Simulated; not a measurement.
# Fe(100) / 3 layers MgO / Cr(100) under bias

Aim: the current through Fe(100) / 3 layers MgO / Cr(100) against voltage, with the density solved under bias.

Method: plane-wave DFT, PBE+D3(BJ), PAW files, collinear spin; relaxation of a short slab with its lowest layers held; PAW set soft_1, in the first sound run; inputs show where later runs differ.

## 1. The structure

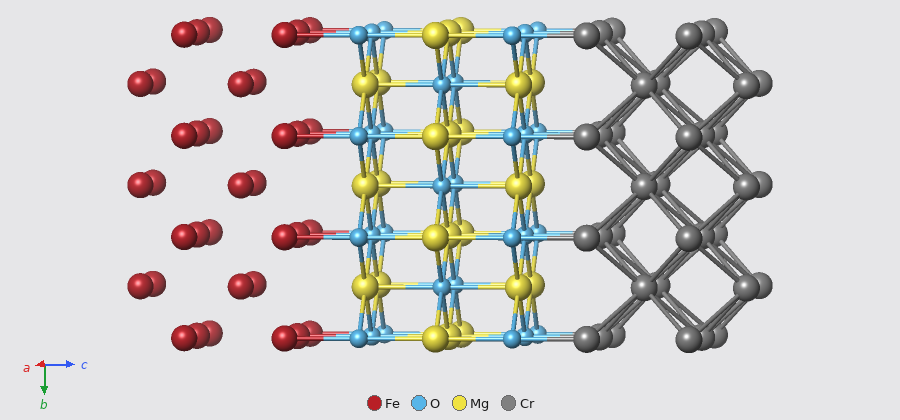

The cell as given, from the side, with the c axis across the page (iron red, oxygen blue, magnesium yellow, chromium grey). 2×3×1 cells are drawn. Some periodic images of atoms are drawn too.

The cell holds 14 atoms: 4 Fe, 3 O, 3 Mg and 4 Cr. Its edges and angles: a = 2.866 Å, b = 2.866 Å, c = 32.305 Å, α = 90.0°, β = 90.0°, γ = 90.0°. It derives from MgO and Cr and Fe. Vacuum lies along c.

## 2. Relaxing the junction's middle

The distances at the junction aren't known in advance. A short slab of four layers a side finds them cheaply; its lowest layers are held. D3(BJ) dispersion is added in case the barrier binds weakly; it also acts between the metal's atoms, where it tends to overbind.

Input file input.yaml:

```yaml
crystal:
  lattice:
    - [2.8665, 0.0, 0.0]
    - [0.0, 2.8665, 0.0]
    - [0.0, 0.0, 32.3045996541]
  atoms:
    - { symbol: Fe, position: [0.5, 0.5, 0.1857320649], spin: 3.0 }
    - { symbol: Fe, position: [0.0, 0.0, 0.2300988119], spin: 3.0 }
    - { symbol: Fe, position: [0.5, 0.5, 0.2744655589], spin: 3.0 }
    - { symbol: Fe, position: [0.0, 0.0, 0.3188323059], spin: 3.0 }
    - { symbol: O, position: [0.0, 0.0, 0.3844957388] }
    - { symbol: Mg, position: [0.5, 0.5, 0.3844957388] }
    - { symbol: O, position: [0.5, 0.5, 0.4522310955] }
    - { symbol: Mg, position: [0.0, 0.0, 0.4522310955] }
    - { symbol: O, position: [0.0, 0.0, 0.5199664522] }
    - { symbol: Mg, position: [0.5, 0.5, 0.5199664522] }
    - { symbol: Cr, position: [0.0, 0.0, 0.5858631156] }
    - { symbol: Cr, position: [0.5, 0.5, 0.6310427113] }
    - { symbol: Cr, position: [0.0, 0.0, 0.676222307] }
    - { symbol: Cr, position: [0.5, 0.5, 0.7214019026] }
magnetization:
  spin_polarized: true
kpoints:
  mp_grid: { grid: [9, 9, 1] }
hamiltonian:
  xc: pbe
  dispersion: d3bj
  pseudopotentials: { kind: paw, paw: { folder: soft_1 } }
scf:
  occupations: { method: fermi_dirac, width: 0.1 }
relax:
  f_tol: 0.03
  max_steps: 80
  constraints: [{ sites: [0, 1] }]
output:
  write_potential: true
  write_density: true
  volumetric_format: npy
```

Launch:

```console
$ dft run input.yaml --threads 4 --pin off --max-ram 15360MiB --backend cpu --events-out ev --progress --plain --runs-dir out
```

Numbers of over 12 decimals in the logs are rounded to 6 here.

The program printed:

```text
Engine: dft, aarch64-unknown-linux-gnu
Pseudopotentials: kind: paw
Pseudopotential: Fe, paw, valence charge 16, recommended cutoff 420 eV (normal), soft_1/Fe.paw
Pseudopotential: O, paw, valence charge 6, recommended cutoff 420 eV (normal), soft_1/O.paw
Pseudopotential: Mg, paw, valence charge 10, recommended cutoff 420 eV (normal), soft_1/Mg.paw
Pseudopotential: Cr, paw, valence charge 14, recommended cutoff 420 eV (normal), soft_1/Cr.paw
Functional definition: PBE
  parameter kappa = 0.804
  parameter beta = 0.066725
  exchange = pbe_x(kappa = kappa, mu = beta*pi^2/3)
  correlation = pbe_c(beta = beta)
Crystal: 14 atoms, lattice volume = 265.441 Å³
Basis set: ecut = 420 eV, 5191 PW (Γ), exchange–correlation on 40×40×432 points (8 copies of the dense FFT grid, shifted against one another)
Bands: 108, of which v1, the nominal top of the filled ones, is band 84 counted from 1 (83 counted from 0)
Symmetry: 8 space group operations
Space group: P4mm (ITA 99), of the structure as read, at distance tolerance 6.4e-5 Å
Magnetic group: BNS 99.163 (UNI 823), of the structure as read, at distance tolerance 6.4e-5 Å
k-points: 15 of 81
Non-local potential: Fe, projectors of the file, l = 0: 3, l = 1: 2, l = 2: 3, l = 3: 1
Non-local potential: O, projectors of the file, l = 0: 2, l = 1: 2, l = 2: 1
Non-local potential: Mg, projectors of the file, l = 0: 3, l = 1: 2, l = 2: 1
Non-local potential: Cr, projectors of the file, l = 0: 3, l = 1: 2, l = 2: 3, l = 3: 1
PAW form: soft (Blöchl's): semilocal exchange-correlation on the pseudo side does not see the compensation charge
PAW one-centre angular grid: Fe, 590 points (default); XC on 64 Gauss nodes
PAW one-centre angular grid: O, 110 points (default); XC on 64 Gauss nodes
PAW one-centre angular grid: Mg, 110 points (default); XC on 64 Gauss nodes
PAW one-centre angular grid: Cr, 590 points (default); XC on 64 Gauss nodes
Initial density: superposition of atomic densities (neutral atoms: chi_scale 0, normalization atom)
Starting moments: Σ|m| = 12 μB on 4 of 14 sites
Initial wavefunctions: pseudopotential atomic-orbital guess
Functional: x = pbe(κ = 0.804, μ = 0.219515), c = pbe(β = 0.066725)
SCF iter   1: F=—  HF=-38923.556172 eV  |F-HF|=—  |Δ(HF+E_count)|=         —  Δρ=6.60e-2 (↑6.34e-2 ↓6.60e-2)  dr2=7.27e1  dr2_m=3.74e-1  M=11.291 μB ∫|m|=11.431 μB  β_m=0.30  ethr=3.10e-3  ⟨swp⟩=8.7  Hψ=14014  notcnv=0  defer=7
Mixer restart at iter 1: flushing history
preconditioner: auto → LDOS  [metal: Δε(μ)=0.008 eV  Ē_g=7.818 eV  σ=0.100 eV  W_gap=0.02  n_scr=76 (ndim 8)  ℏωp=20.4 eV  f_vac=0.369  D(μ)=12.86/eV (n_scr^D=114)]
spin=Collinear: LDOS preconditioning applied to the charge; magnetization (m = ρ↑ − ρ↓) channel mixes plain (no charge-response kernel on spin).
SCF iter   2: F=—  HF=-38912.842359 eV  |F-HF|=—  |Δ(HF+E_count)|=    1.07e1  Δρ=2.73e-2 (↑2.56e-2 ↓2.73e-2)  dr2=1.67e1  dr2_m=2.15e-1  M=11.293 μB ∫|m|=11.515 μB  β_m=0.38  ethr=3.10e-3  ⟨swp⟩=3.2  Hψ=7499  notcnv=0  defer=75
SCF iter   3: F=—  HF=-38912.857487 eV  |F-HF|=—  |Δ(HF+E_count)|=   1.51e-2  Δρ=1.08e-2 (↑8.63e-3 ↓1.08e-2)  dr2=1.44e0  dr2_m=5.35e-2  M=11.170 μB ∫|m|=11.507 μB  β_m=0.45  ethr=3.10e-3  ⟨swp⟩=2.9  Hψ=5668  notcnv=0  defer=61
SCF iter   4: F=—  HF=-38913.206368 eV  |F-HF|=—  |Δ(HF+E_count)|=   3.49e-1  Δρ=5.74e-3 (↑5.10e-3 ↓5.74e-3)  dr2=8.35e-1  dr2_m=1.88e-2  M=11.055 μB ∫|m|=11.459 μB  β_m=0.70  ethr=8.59e-4  ⟨swp⟩=2.6  Hψ=4826  notcnv=0  defer=62
SCF iter   5: F=—  HF=-38913.541009 eV  |F-HF|=—  |Δ(HF+E_count)|=   3.35e-1  Δρ=8.01e-3 (↑8.01e-3 ↓5.24e-3)  dr2=3.08e-1  dr2_m=1.38e-2  M=10.850 μB ∫|m|=11.331 μB  β_m=0.49  ethr=4.97e-4  ⟨swp⟩=2.7  Hψ=5386  notcnv=0  defer=60
SCF iter   6: F=—  HF=-38913.448842 eV  |F-HF|=—  |Δ(HF+E_count)|=   9.22e-2  Δρ=1.78e-3 (↑1.78e-3 ↓1.28e-3)  dr2=1.24e-2  dr2_m=3.38e-3  M=10.802 μB ∫|m|=11.320 μB  β_m=0.68  ethr=1.83e-4  ⟨swp⟩=2.5  Hψ=5472  notcnv=0  defer=59
SCF iter   7: F=—  HF=-38913.454802 eV  |F-HF|=—  |Δ(HF+E_count)|=         —  Δρ=1.73e-3 (↑1.73e-3 ↓1.24e-3)  dr2=2.02e-2  dr2_m=4.52e-3  M=10.715 μB ∫|m|=11.242 μB  β_m=0.68  ethr=7.40e-6  ⟨swp⟩=2.9  Hψ=5180  notcnv=0  defer=59
SCF iter   8: F=—  HF=-38913.453856 eV  |F-HF|=—  |Δ(HF+E_count)|=   9.46e-4  Δρ=7.46e-4 (↑7.46e-4 ↓3.97e-4)  dr2=2.96e-3  dr2_m=4.79e-4  M=10.717 μB ∫|m|=11.243 μB  β_m=0.74  ethr=7.40e-6  ⟨swp⟩=2.0  Hψ=4074  notcnv=0  defer=59
SCF iter   9: F=—  HF=-38914.533657 eV  |F-HF|=—  |Δ(HF+E_count)|=         —  Δρ=4.54e-2 (↑4.54e-2 ↓4.51e-2)  dr2=6.92e-2  dr2_m=4.98e0  M=10.734 μB ∫|m|=15.641 μB  β_m=0.74  ethr=1.76e-6  ⟨swp⟩=2.2  Hψ=4467  notcnv=0  defer=59
Mixer restart at iter 9: flushing history
SCF iter  10: F=—  HF=-38914.472028 eV  |F-HF|=—  |Δ(HF+E_count)|=   6.16e-2  Δρ=3.51e-2 (↑3.51e-2 ↓3.45e-2)  dr2=1.04e-1  dr2_m=2.95e0  M=10.817 μB ∫|m|=18.044 μB  β_m=0.40  ethr=1.76e-6  ⟨swp⟩=4.1  Hψ=8246  notcnv=0  defer=59
SCF iter  11: F=—  HF=-38914.182791 eV  |F-HF|=—  |Δ(HF+E_count)|=   2.89e-1  Δρ=5.24e-3 (↑5.24e-3 ↓5.22e-3)  dr2=3.72e-2  dr2_m=6.29e-2  M=10.949 μB ∫|m|=19.745 μB  β_m=0.70  ethr=1.76e-6  ⟨swp⟩=4.1  Hψ=9400  notcnv=0  defer=53
SCF iter  12: F=—  HF=-38914.198240 eV  |F-HF|=—  |Δ(HF+E_count)|=   1.54e-2  Δρ=4.86e-3 (↑4.86e-3 ↓4.75e-3)  dr2=2.20e-2  dr2_m=5.00e-2  M=10.957 μB ∫|m|=20.136 μB  β_m=0.78  ethr=1.76e-6  ⟨swp⟩=3.0  Hψ=7303  notcnv=0  defer=53
SCF iter  13: F=—  HF=-38914.193967 eV  |F-HF|=—  |Δ(HF+E_count)|=   4.27e-3  Δρ=3.93e-3 (↑3.93e-3 ↓3.67e-3)  dr2=1.32e-2  dr2_m=3.23e-2  M=10.931 μB ∫|m|=20.018 μB  β_m=0.61  ethr=1.76e-6  ⟨swp⟩=3.0  Hψ=7217  notcnv=0  defer=53
SCF iter  14: F=—  HF=-38914.187806 eV  |F-HF|=—  |Δ(HF+E_count)|=   6.16e-3  Δρ=1.07e-3 (↑1.05e-3 ↓1.07e-3)  dr2=4.04e-4  dr2_m=2.68e-3  M=10.953 μB ∫|m|=20.217 μB  β_m=0.62  ethr=1.76e-6  ⟨swp⟩=2.4  Hψ=6290  notcnv=0  defer=53
SCF iter  15: F=—  HF=-38914.187396 eV  |F-HF|=—  |Δ(HF+E_count)|=   4.09e-4  Δρ=2.36e-4 (↑2.36e-4 ↓1.94e-4)  dr2=3.82e-4  dr2_m=9.88e-5  M=10.949 μB ∫|m|=20.273 μB  β_m=0.73  ethr=2.41e-7  ⟨swp⟩=3.0  Hψ=6470  notcnv=0  defer=53
SCF iter  16: F=—  HF=-38914.187414 eV  |F-HF|=—  |Δ(HF+E_count)|=   1.75e-5  Δρ=3.35e-4 (↑3.35e-4 ↓3.01e-4)  dr2=4.62e-5  dr2_m=2.37e-4  M=10.952 μB ∫|m|=20.256 μB  β_m=0.66  ethr=2.28e-7  ⟨swp⟩=2.0  Hψ=4433  notcnv=0  defer=53
SCF iter  17: F=—  HF=-38914.187386 eV  |F-HF|=—  |Δ(HF+E_count)|=   2.73e-5  Δρ=1.26e-4 (↑1.26e-4 ↓1.19e-4)  dr2=3.94e-6  dr2_m=3.60e-5  M=10.952 μB ∫|m|=20.266 μB  β_m=0.69  ethr=2.75e-8  ⟨swp⟩=2.3  Hψ=5429  notcnv=0  defer=53
[...]
preconditioner: auto → LDOS  [metal: Δε(μ)=0.017 eV  Ē_g=6.858 eV  σ=0.100 eV  W_gap=0.04  n_scr=20 (ndim 8)  ℏωp=20.4 eV  f_vac=0.390  D(μ)=8.08/eV (n_scr^D=60)]
spin=Collinear: LDOS preconditioning applied to the charge; magnetization (m = ρ↑ − ρ↓) channel mixes plain (no charge-response kernel on spin).
SCF iter   2: F=—  HF=-38914.577290 eV  |F-HF|=—  |Δ(HF+E_count)|=   8.50e-6  Δρ=8.97e-5 (↑7.78e-5 ↓8.97e-5)  dr2=3.25e-5  dr2_m=1.39e-5  M=10.695 μB ∫|m|=18.548 μB  β_m=0.52  ethr=9.79e-8  ⟨swp⟩=2.1  Hψ=4903  notcnv=0  defer=66
SCF iter   3: F=—  HF=-38914.577295 eV  |F-HF|=—  |Δ(HF+E_count)|=   5.58e-6  Δρ=4.51e-5 (↑4.50e-5 ↓4.51e-5)  dr2=2.60e-6  dr2_m=4.08e-6  M=10.695 μB ∫|m|=18.548 μB  β_m=0.62  ethr=1.93e-8  ⟨swp⟩=2.1  Hψ=4396  notcnv=0  defer=66
SCF iter   4: F=—  HF=-38914.577298 eV  |F-HF|=—  |Δ(HF+E_count)|=   2.71e-6  Δρ=1.48e-5 (↑1.48e-5 ↓1.04e-5)  dr2=1.58e-6  dr2_m=2.16e-7  M=10.695 μB ∫|m|=18.547 μB  β_m=0.60  ethr=1.54e-9  ⟨swp⟩=3.0  Hψ=6754  notcnv=0  defer=66
SCF iter   5: F=—  HF=-38914.577298 eV  |F-HF|=—  |Δ(HF+E_count)|=   7.00e-8  Δρ=6.33e-6 (↑6.33e-6 ↓5.03e-6)  dr2=1.03e-7  dr2_m=5.42e-8  M=10.695 μB ∫|m|=18.547 μB  β_m=0.62  ethr=9.40e-10  ⟨swp⟩=2.0  Hψ=5429  notcnv=0  defer=66
SCF iter   6: F=—  HF=-38914.577298 eV  |F-HF|=—  |Δ(HF+E_count)|=   3.58e-8  Δρ=3.17e-6 (↑3.17e-6 ↓2.78e-6)  dr2=3.97e-8  dr2_m=1.62e-8  M=10.695 μB ∫|m|=18.547 μB  β_m=0.61  ethr=6.13e-11  ⟨swp⟩=3.0  Hψ=6096  notcnv=0  defer=66
SCF iter   7: F=-38914.577298 eV  HF=-38914.577298 eV  |F-HF|=4.52e-8  |Δ(HF+E_count)|=   3.54e-9  Δρ=2.17e-6 (↑1.10e-6 ↓2.17e-6)  dr2=4.79e-8  dr2_m=2.48e-9  M=10.695 μB ∫|m|=18.547 μB  ethr=2.37e-11  ⟨swp⟩=7.7  Hψ=21072  notcnv=0
WARN: dispersion: an atom stands within reach of a switch of its C6 between two reference coordination numbers of its element: through that C6 alone, e_disp changes by 0.025 eV or more while the distances to its neighbours run over a stretch of 0.05 Å that contains this geometry (sites counted from 0 in the run's list of atoms or, in a supercell that it derives, in that cell's: here a list of 14) — site 0 (Fe): coordination number 5.337 (about 4.86 to 5.82 with every neighbour 0.05 Å farther or nearer), switch near 5.393 between the references 1.648 (weight 0.97) and 9.138 (weight 0.03), e_disp changing by some 0.15 eV. [rest of the remark cut]
SCF 10 converged in 7 iterations: F = -38914.577298 eV  dr2 = 4.79e-8
relax step  10: F+E_penalty+E_count = -38914.57729804 eV  Δ(F+E_penalty+E_count) = -3.971e-5 eV  max|allowed force component| = 6.240e-3 eV/Å  Δτ_max = 0.0036 Å  (7 SCF iters, accepted)
NSCF: frozen V_eff on 15 k-points
the band table was solved once a step of the walk had ended and its energy, with any forces and stress, was formed, with the checks that follow a solve (15919 applications of the Hamiltonian). They found nothing against the state; the energy, forces and stress were not computed again (output.eigenvalues in the input reference)
WARN: The output density's exchange-correlation potential varies sharply where the density is thin. Do not read a vacuum level from v_tot or v_xc, or from such a field of the output density. On a cell that repeats whose density bears no net charge and no dipole along the vacuum's axis use v_es (v_loc + v_h of the components); under efield.dipole_correction with no amplitude use v_es + v_field, which holds any externa [...]
an SCF from ferrimagnetic starting moments (-3.03, -3.00, -3.00, -3.00, 0.00, 0.00, 0.00, 0.00, 0.00, 0.00, -1.96, 1.29, -1.53, 2.37 Bohr magnetons, atom by atom) was not made, so that it is not known whether that order lies lower: the deck asks for what bars it, or types moments that do (magnetization.spin_polarized, in the input reference, names some of the keys), or the run goes by scf.lower_state_search: light, the default, which as a rule tries one only behind a close that has lost an order of both signs, or on which an open d or half-filled 4f shell of a PAW file has lost a moment that was set nearer to Hund's than to what is left; [rest of the remark cut]
SCF converged after 7 iterations
Magnetization: 10.6948 μB (89.3474 up, 78.6526 down)
Absolute magnetization: 18.5481 μB (∫|ρ↑−ρ↓|, with the PAW one-centre terms)
Spin contamination: 2.6531 ħ² per cell (⟨S²⟩ above its minimum at these occupations)
Per-site moments (μB) at R_I (Å): [(2.956692, 1.024016), (2.491086, 1.024016), (2.421788, 0.990148), (2.519208, 0.891204), (0.026256, 0.837846), (-0.00453584, 0.837846), (-2.0893213188938672e-5, 0.836396), (0.000720583, 0.836396), (-0.029113, 0.836112), (-0.000761501, 0.836112), (-1.647674, 0.856139), (1.168113, 0.979680), (-1.406148, 0.988570), (2.171046, 0.988570)]
Free energy (F): -38914.577298 eV
Harris-Foulkes:  -38914.577298 eV  (|F-HF|=4.52e-8)
Internal energy: -38914.311373 eV  (E = F + TS)
E sigma→0 (E₀):  -38914.444336 eV
Entropy (-TS):   -0.265925 eV (-18.995 meV/atom)
Fermi energy:    7.447792 eV
--- Per-component energies (eV) ---
  E_band       = -3876.385796
  E_kinetic    = 3261.225286
  E_local      = -293728.128802  (includes V_loc(G=0)·N_el)
  E_nonlocal   = 2086.322277
  E_hartree    = 144349.631735
  E_xc         = -1203.192256
  E_vxc        = -1538.670170  (∫ρ·V_xc dr)
  E_paw        = -11804.870756  (= ΣΔE_a)
  E_vpaw       = -2656.452723  (= ΣTr[D̂ρ^β])
  E_aug_tail   = 0.000956  (compensation charges beyond the density's cutoff)
  E_ewald      = 118129.233410
  E_disp       = -4.533222  (pairwise vdW)
  E_smearing   = -0.265925  (= −TS)
  E_closure    = -0.000000  (closes the sum)
  Σ components = -38914.577298   (vs F -38914.577298, Δ=0.00e0)
--- Forces (eV/Å), atoms counted from 1 ---
  atom   1  Fe     0.00000000     0.00000000    -0.37957510
  atom   2  Fe    -0.00000000     0.00000000     0.38053678
  atom   3  Fe    -0.00000000     0.00000000    -0.00234339
  atom   4  Fe    -0.00000000     0.00000000     0.00236605
  atom   5  O     -0.00000000     0.00000000    -0.00237149
  atom   6  Mg    -0.00000000     0.00000000    -0.00486118
  atom   7  O      0.00000000     0.00000000     0.00491367
  atom   8  Mg     0.00000000     0.00000000     0.00358904
  atom   9  O      0.00000000     0.00000000    -0.00623971
  atom  10  Mg     0.00000000     0.00000000     0.00034522
  atom  11  Cr     0.00000000     0.00000000     0.00029274
  atom  12  Cr    -0.00000000     0.00000000     0.00239242
  atom  13  Cr    -0.00000000     0.00000000     0.00055146
  atom  14  Cr     0.00000000     0.00000000     0.00039953
  max |Σ_I F_I| component: 3.95e-6 eV/Å
--- Band table (eV; the first three rows and the last of 30) ---
  k-point 0 ↑: bands = [... 80 lower, 6.4760, 6.5419, 6.5446, 6.5446, 6.5718, 6.5718, 6.6140, 6.8107, ... 20 higher]
  k-point 1 ↑: bands = [... 80 lower, 6.2829, 6.3201, 6.3708, 6.3887, 6.4579, 6.6931, 6.7018, 6.9612, ... 20 higher]
  k-point 2 ↑: bands = [... 80 lower, 6.0225, 6.1729, 6.2696, 6.2758, 6.3827, 6.5453, 6.5962, 6.7885, ... 20 higher]
  k-point 14 ↓: bands = [... 80 lower, 8.4568, 8.6171, 8.6246, 8.7290, 8.7352, 8.8003, 8.9248, 9.0004, ... 20 higher]
--- Relaxed structure (10 steps of the walk, 10 accepted, 0 SCFs on fresh bases) ---
  F+E_penalty+E_count = -38914.57729804 eV   max|allowed force component| = 6.240e-3 eV/Å
  atoms:
    - { symbol: Fe, position: [0.500000, 0.500000, 0.185732] }
    - { symbol: Fe, position: [0.0, 0.0, 0.230099] }
    - { symbol: Fe, position: [0.500000, 0.500000, 0.276422] }
    - { symbol: Fe, position: [0, 0.0, 0.316225] }
    - { symbol: O, position: [0, 0.0, 0.383104] }
    - { symbol: Mg, position: [0.500000, 0.500000, 0.379053] }
    - { symbol: O, position: [0.500000, 0.500000, 0.449549] }
    - { symbol: Mg, position: [0, 0.0, 0.447895] }
    - { symbol: O, position: [0, 0.0, 0.515541] }
    - { symbol: Mg, position: [0.500000, 0.500000, 0.515793] }
    - { symbol: Cr, position: [0, 0.0, 0.579789] }
    - { symbol: Cr, position: [0.500000, 0.500000, 0.618105] }
    - { symbol: Cr, position: [0, 0.0, 0.666742] }
    - { symbol: Cr, position: [0.500000, 0.500000, 0.706323] }
```

Wall time 5.8 min (4 threads of Arm Neoverse V1, shared host); peak memory 1.3 GiB; 23 min of CPU time.

Relaxation path:

| step | energy less that of the first step (eV) | largest force component (eV/Å) |
| --- | --- | --- |
| 1 | 0.0000 | 2.4830 |
| 2 | -0.2169 | 0.8116 |
| 3 | -0.3187 | 0.4763 |
| 4 | -0.3765 | 0.6311 |
| 5 | -0.3824 | 0.2377 |
| 6 | -0.3865 | 0.1013 |
| 7 | -0.3878 | 0.1919 |
| 8 | -0.3895 | 0.0787 |
| 9 | -0.3899 | 0.0302 |
| 10 | -0.3899 | 0.0062 |

Forces are held to the 8 operations that the run works with; a distortion that breaks them can't arise in this run.

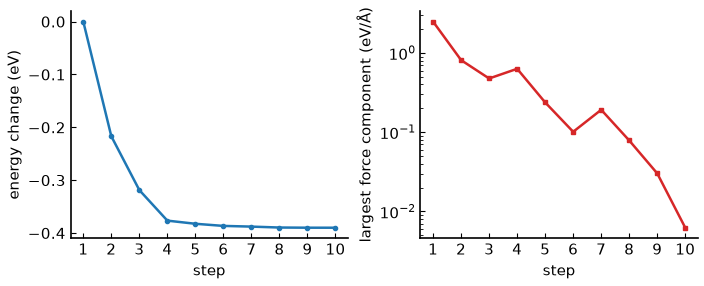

Energy and largest force along the relaxation.

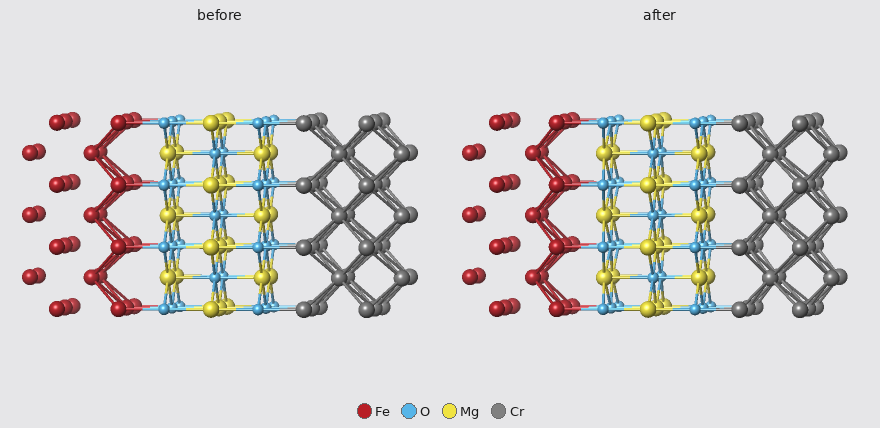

The structure before and after the relaxation, drawn at the same scale.

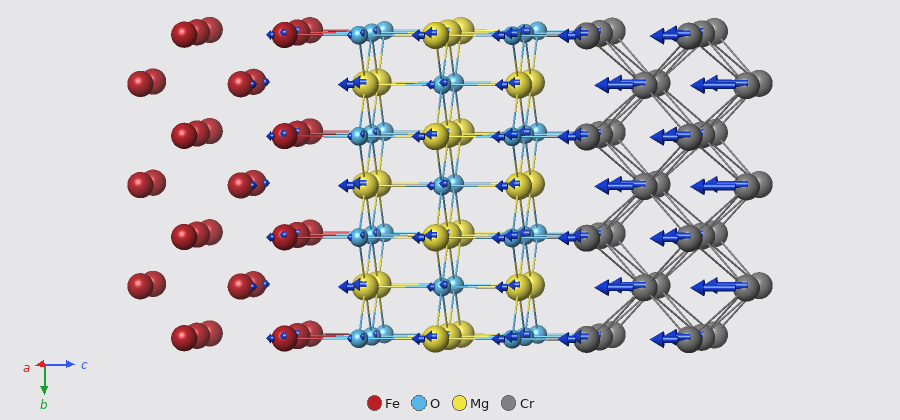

Displacements in the relaxation, exaggerated; the longest in the cell stands for 0.49 Å. 2×3×1 cells are drawn. Some periodic images of atoms are drawn too.

The atoms that moved most (Å):

```csv
atom,dx,dy,dz,length
Cr14,0.000,0.000,-0.487,0.487
Cr12,0.000,0.000,-0.418,0.418
Cr13,0.000,0.000,-0.306,0.306
Cr11,0.000,0.000,-0.196,0.196
Mg6,0.000,0.000,-0.176,0.176
O9,0.000,0.000,-0.143,0.143
Mg8,0.000,0.000,-0.140,0.140
Mg10,0.000,0.000,-0.135,0.135
```

This step gave:

```
free energy             : -38914.5773 eV
energy at zero smearing : -38914.4443 eV
Fermi energy            : 7.448 eV
magnetization           : 10.69 μB
absolute magnetization  : 18.55 μB
```

The largest force component on a free atom ends at 0.0062 eV/Å, under the tolerance of 0.03, after 10 steps.

(Continued in part 2 of 3.)

[Logs are printed without paths, hosts, clocks, repeated set-up lines and the standing remarks that a program may print on its own settings, such as how far it seeks lower states.]

[Hosts, paths, dates, database ids (printed as entryN), source tags and the programs' standing remarks are cut or masked in the printed files.]
